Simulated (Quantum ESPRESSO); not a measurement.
# Band structure of WTeSe

A single layer of WTeSe with a hexagonal cell, 3.5 Å from its lowest to its highest nuclei; a = 3.440 Å in the plane. The bands below were taken from a PBE calculation by Quantum ESPRESSO (a plane-wave cutoff of 1415 eV). Dots are the computed points. Zero is the top of the valence band.

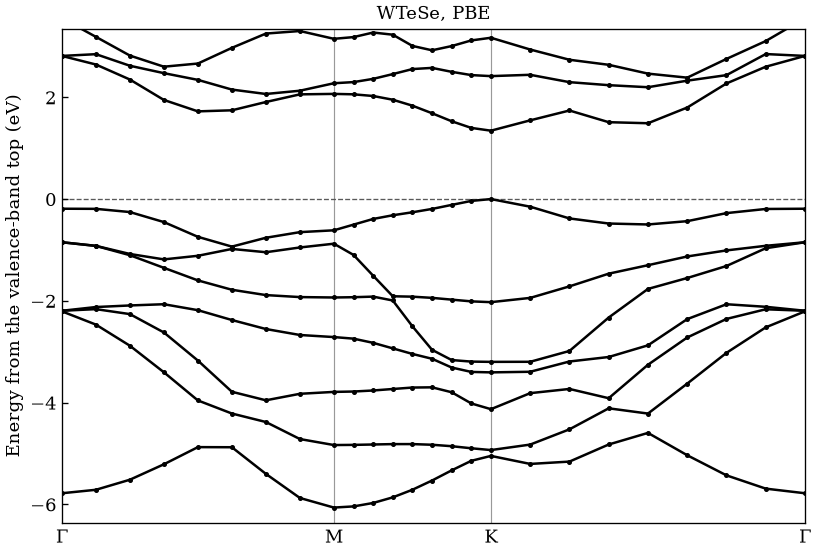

Both band edges lie at K on this path. The smallest gap on the path, 1.34 eV, is a vertical one to within 0.01 eV. The uppermost set of filled bands, seven in number, spans 6.1 eV on these lines. Gaps from PBE tend to fall short of measured ones, often by a third or more. Spin–orbit coupling is left out.

| point | highest filled (eV) | lowest empty (eV) | difference (eV) |
| --- | --- | --- | --- |
| Γ | −0.19 | 2.81 | 3.00 |
| M | −0.61 | 2.07 | 2.68 |
| K | 0.00 | 1.34 | 1.34 |

Wall times in the study that this comes from, which may hold more runs than are used here (Quantum ESPRESSO's pw.x, PBE, TeWSe, 3 atoms, cutoff 104 Ry), all on 4 MPI ranks of Arm Neoverse V1, shared host:

| run | k-mesh | wall time |
| --- | --- | --- |
| SCF | 12×12×1 | 2 min |
| bands at fixed density | – | 35 s |

Each time is that of one step. Some steps read the files of earlier runs, which need not all be listed here.

[This study's Quantum ESPRESSO runs used version 7.5.]
